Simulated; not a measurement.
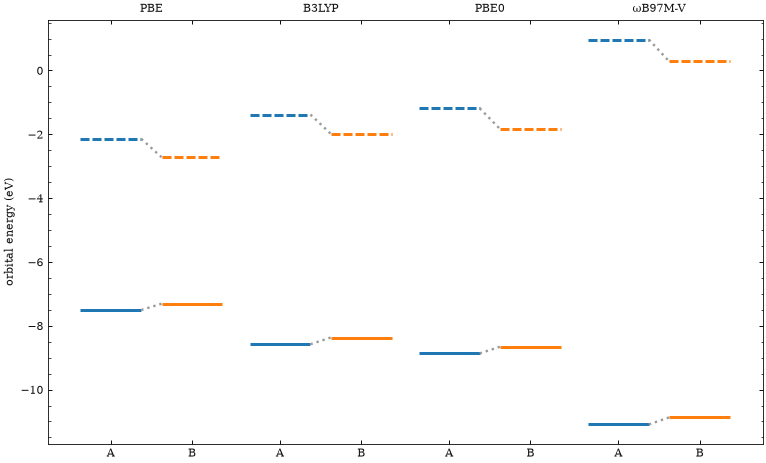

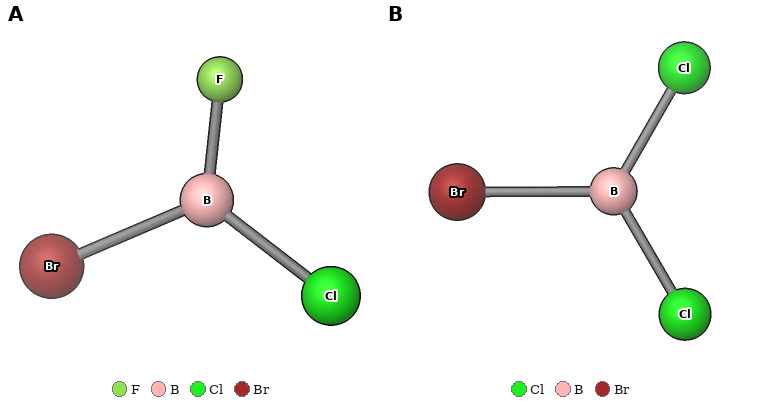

One change: A, BBrClF (SMILES FB(Cl)Br), becomes B, BBrCl₂ (SMILES ClB(Cl)Br). F on B is replaced by Cl. HOMO (solid) and LUMO (dashed) computed in def2-TZVPP at PBE0-D4/def2-TZVP geometries, both minima by their frequencies, gas phase. Empty levels above zero depend strongly on the basis.

### What does the change do to HOMO and LUMO?

PBE: the HOMO rises by 0.20 eV, the LUMO falls by 0.58 eV, and the separation goes from 5.36 to 4.59 eV. B3LYP: the HOMO rises by 0.21 eV, the LUMO falls by 0.60 eV, and the separation goes from 7.20 to 6.38 eV. PBE0: the HOMO rises by 0.21 eV, the LUMO falls by 0.65 eV, and the separation goes from 7.68 to 6.83 eV. ωB97M-V: the HOMO rises by 0.22 eV, the LUMO falls by 0.69 eV, and the separation goes from 12.06 to 11.15 eV.

### Do the functionals agree on the effect?

They agree on the direction for both levels; the HOMO shift lies between 0.20 and 0.22 eV and the LUMO shift between −0.69 and −0.58 eV, while the separations themselves differ by up to 6.7 eV between functionals.
